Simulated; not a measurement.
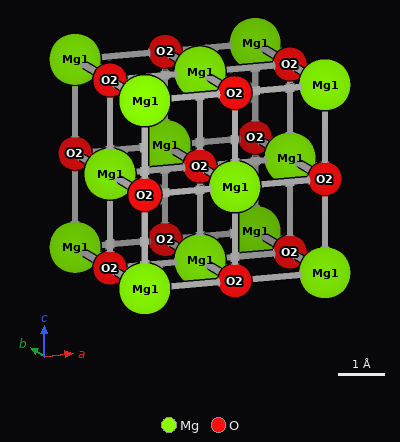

*The structure as given in the input (ball-and-stick view of the cell 4 times as large as that of the calculation, set on its symmetry axes, seen slightly off an axis; atoms are numbered from 1 in the order of the input).*

Near neighbours in the crystal (not all of them lie inside the picture): Mg has 6 O at 2.10 Å; O has 6 Mg at 2.10 Å.

**Single-point calculation, with input and output: MgO**

The run: single-point calculation of MgO (2 atoms in the cell). Method and program: density functional or hybrid calculation with the settings of its input, plane waves.

The structure was built on a prototype by a generator. The geometry comes from this level: r2SCAN.

Input
```yaml
crystal:
  lattice:
    - [0.0, 2.1021674158, 2.1021674158]
    - [2.1021674158, 0.0, 2.1021674158]
    - [2.1021674158, 2.1021674158, 0.0]
  atoms:
    - { symbol: Mg, position: [0.0, 0.0, 0.0] }
    - { symbol: O, position: [0.5, 0.5, 0.5] }
kpoints:
  mp_grid: { grid: [6, 6, 6] }
hamiltonian:
  xc: { exchange: pbe, correlation: pbe, exx: { coeff: -0.2 } }
scf:
  occupations: { method: fixed }
  n_extra_bands: 4
output:
  forces: true
  stress: true
  eigenvalues: true
```

Hardware: 4 CPU threads, shared host.

Launch command:
```bash
dft run input.yaml --threads 4 --pin off --max-ram 3686MiB --backend cpu --events-out ev --progress --plain --runs-dir out
```

What the program printed
```
Error: invalid value for `hamiltonian.xc.exx.coeff`: must be finite and in (0, 1]; got -0.2
```

What the run reported

```csv
quantity,value
outcome,refused by the program
space group (tolerance 0.01 Å),Fm-3m (225)
```

Some settings of this run were drawn to be unusual or wrong. The program refused the input: “invalid value for `hamiltonian.xc.exx.coeff`: must be finite and in (0, 1]; got -0.2”

Timing: the run behind this (2 atoms in its input) lasted 0.1 s of wall time on 4 threads (processor not recorded). The program was a development build.
